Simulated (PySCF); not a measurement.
**Polarizability calculation of CH3ClSi**

The run: polarizability calculation of CH3ClSi, SMILES C[Si]Cl. Method and program: HF/pcseg-1, RHF, sfX2C (PySCF 2.14.0).

The geometry comes from this level: PBE0-D4/def2-TZVP.

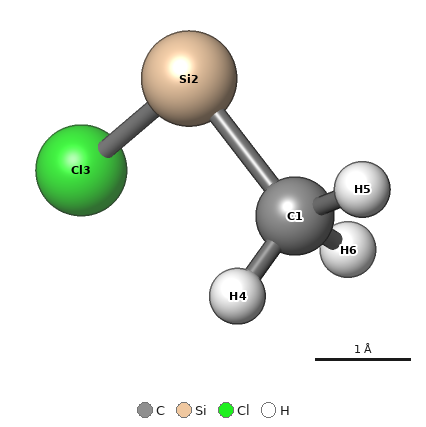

*The input geometry (ball-and-stick view, seen at a tilt; atoms are numbered from 1 in the order of the input).*

Bond lengths as drawn: Cl–Si 2.09 Å, C–H 1.09 to 1.10 Å and C–Si 1.89 Å.

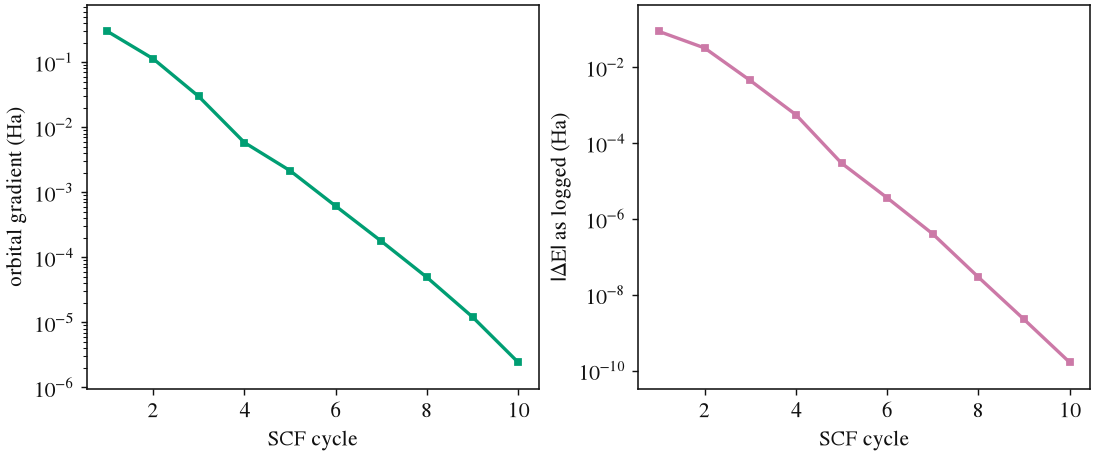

*Convergence of the self-consistent field: orbital gradient and size of the energy change against the SCF cycle.*

The residual falls at every step.

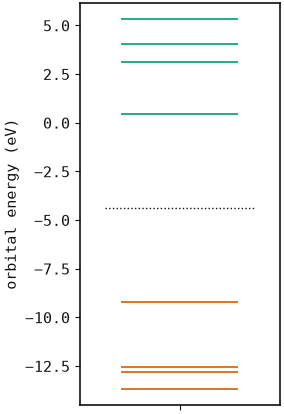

*Orbital energies near the frontier; the dotted line parts filled from empty levels, and levels within 0.02 eV of each other stand side by side.*

Highest filled −9.23 eV, lowest empty 0.46 eV, 9.69 eV apart.

The input and output of the run follow.

Input (calc.py)
```python
import numpy
from pyscf import gto
from pyscf.prop.polarizability import rhf

mol = gto.M(
    atom='input.xyz',
    charge=0,
    spin=0,
    basis='pcseg-1',
    cart=True,
    verbose=4,
    max_memory=1860,
)

mf = mol.RHF()
mf = mf.sfx2c1e()
mf.kernel()

e_tot = mf.e_tot
print('E(%s) = %.9f' % ('HF', e_tot))
pol = rhf.Polarizability(mf)
alpha = pol.polarizability()
print('isotropic polarizability %.4f bohr^3' % (numpy.trace(alpha) / 3))
alpha_w = pol.polarizability_with_freq(freq=0.1)
beta = pol.hyper_polarizability()
```

File input.xyz
```
6

C     -0.420900     0.376200    -0.177100
Si     0.228200    -0.642100     1.273100
Cl     1.857700    -1.533900     0.308500
H      0.353800     1.065800    -0.531400
H     -1.308700     0.949900     0.100100
H     -0.668100    -0.280000    -1.019400
```

Launched with:
```bash
OMP_NUM_THREADS=1 python calc.py
```

What the program printed
```
PySCF version 2.14.0

[INPUT] num. atoms = 6
[INPUT] num. electrons = 40
[INPUT] charge = 0
[INPUT] spin (= nelec alpha-beta = 2S) = 0
[INPUT] symmetry False subgroup None
[INPUT] Mole.unit = angstrom
[INPUT] Cartesian GTO integrals (6d 10f)
[INPUT] Symbol           X                Y                Z      unit          X                Y                Z       unit  Magmom
[INPUT]  1 C     -0.420900000000   0.376200000000  -0.177100000000 AA   -0.795385725829   0.710914968061  -0.334670496660 Bohr   0.0
[INPUT]  2 Si     0.228200000000  -0.642100000000   1.273100000000 AA    0.431235501626  -1.213393144583   2.405810329184 Bohr   0.0
[INPUT]  3 Cl     1.857700000000  -1.533900000000   0.308500000000 AA    3.510544221605  -2.898650902470   0.582980509428 Bohr   0.0
[INPUT]  4 H      0.353800000000   1.065800000000  -0.531400000000 AA    0.668585102871   2.014070103561  -1.004200462594 Bohr   0.0
[INPUT]  5 H     -1.308700000000   0.949900000000   0.100100000000 AA   -2.473084579218   1.795050845724   0.189161585069 Bohr   0.0
[INPUT]  6 H     -0.668100000000  -0.280000000000  -1.019400000000 AA   -1.262526023822  -0.529123314878  -1.926386811382 Bohr   0.0

nuclear repulsion = 128.153233377218
number of shells = 15
number of NR pGTOs = 137
number of NR cGTOs = 68
basis = pcseg-1
ecp = {}

******** <class 'pyscf.x2c.sfx2c1e.sfX2C1eRHF'> ********
method = sfX2C1eRHF
initial guess = minao
damping factor = 0
level_shift factor = 0
DIIS = <class 'pyscf.scf.diis.CDIIS'>
diis_start_cycle = 1
diis_space = 8
diis_damp = 0
SCF conv_tol = 1e-09
SCF conv_tol_grad = None
SCF max_cycles = 50
direct_scf = True
direct_scf_tol = 1e-13

******** <class 'pyscf.x2c.sfx2c1e.SpinFreeX2CHelper'> ********
approx = 1e
xuncontract = 1
Set gradient conv threshold to 3.16228e-05
Initial guess from minao.
init E= -789.87369249577
  HOMO = -0.201526682296656  LUMO = -0.0368712147838179  gap/eV = 4.48050
cycle= 1 E= -789.785378928918  delta_E= 0.0883  |g|= 0.297  |ddm|= 2.35
  HOMO = -0.356558578384785  LUMO = -0.0118045826846567  gap/eV = 9.38123
cycle= 2 E= -789.817695162043  delta_E= -0.0323  |g|= 0.113  |ddm|= 0.623
  HOMO = -0.338070937297884  LUMO = 0.0158560704229913  gap/eV = 9.63084
cycle= 3 E= -789.822172881793  delta_E= -0.00448  |g|= 0.0297  |ddm|= 0.188
  HOMO = -0.33869914326714  LUMO = 0.01745028259257  gap/eV = 9.69132
cycle= 4 E= -789.822733386154  delta_E= -0.000561  |g|= 0.00582  |ddm|= 0.0796
  HOMO = -0.339304055835937  LUMO = 0.0167990980423252  gap/eV = 9.69006
cycle= 5 E= -789.822762975907  delta_E= -2.96e-05  |g|= 0.00215  |ddm|= 0.0203
  HOMO = -0.339277397164114  LUMO = 0.0168505156828669  gap/eV = 9.69073
cycle= 6 E= -789.822766576922  delta_E= -3.6e-06  |g|= 0.000614  |ddm|= 0.00719
  HOMO = -0.339163644694309  LUMO = 0.0169351279518022  gap/eV = 9.68994
cycle= 7 E= -789.822766978378  delta_E= -4.01e-07  |g|= 0.000177  |ddm|= 0.00267
  HOMO = -0.339164500562332  LUMO = 0.0169288114397315  gap/eV = 9.68979
cycle= 8 E= -789.822767007346  delta_E= -2.9e-08  |g|= 4.92e-05  |ddm|= 0.000672
  HOMO = -0.339156571884288  LUMO = 0.0169314702579282  gap/eV = 9.68965
cycle= 9 E= -789.822767009574  delta_E= -2.23e-09  |g|= 1.21e-05  |ddm|= 0.000169
  HOMO = -0.339157598167876  LUMO = 0.0169302792169139  gap/eV = 9.68964
cycle= 10 E= -789.822767009738  delta_E= -1.64e-10  |g|= 2.43e-06  |ddm|= 4.41e-05
  HOMO = -0.339157567656472  LUMO = 0.0169304062955868  gap/eV = 9.68965
Extra cycle  E= -789.822767009743  delta_E= -4.55e-12  |g|= 1.07e-06  |ddm|= 6.62e-06
converged SCF energy = -789.822767009743
E(HF) = -789.822767010
Isotropic polarizability 46.8393901893
Polarizability anisotropy 6.39269232748
isotropic polarizability 46.8394 bohr^3
```

Results in brief

```json
{"quantity": "outcome", "value": "converged"}
{"quantity": "total energy", "value": "−789.822767 hartree"}
{"quantity": "basis functions", "value": "68"}
{"quantity": "HOMO", "value": "−9.23 eV"}
{"quantity": "LUMO", "value": "0.46 eV"}
{"quantity": "dipole moment", "value": "2.28 D"}
{"quantity": "hardware", "value": "1 thread of AMD EPYC (Zen 3), 64 GiB of memory available, shared host"}
{"quantity": "wall time", "value": "28 s"}
{"quantity": "peak memory", "value": "0.14 GiB"}
```

Notes

Settings chosen away from the usual ones: tied set to false; cart set to true; basis set to pcseg-1 (from cc-pVDZ-F12).
